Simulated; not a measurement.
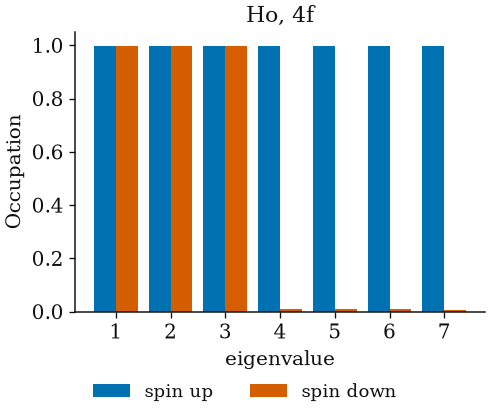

Eigenvalues of the local occupation matrix of the f shell (Löwdin-orthogonalised atomic projectors).

System: HoBi, space group F-43m (No. 216), 2 atoms in the cell, zincblende type.

Level of theory: DFT PBE+U, scalar-relativistic, plane waves, PAW, Ueff = 6 eV on Ho f, spin-polarised, 6×6×6 k mesh, 420 eV cutoff.

> How many states of the shell are filled, counting eigenvalues over 0.6?

Counting eigenvalues over 0.6 as filled, Ho has 10 filled f states (f¹⁰), 7 up and 3 down; the eigenvalues sum to 10.0.

The run may have settled in a state above the lowest, so this need not be the ground state. The structure was built from a prototype or by substitution, so it need not be a known phase. Spin-orbit coupling is left out, which matters for Bi and Ho.

Cost: the PBE+U single point behind this (2 atoms in its input) took 5.3 s of wall time on 2 threads of Arm Neoverse V2, with a peak memory of 0.44 GiB. The host was shared, so the time is rough. The program was a development build.
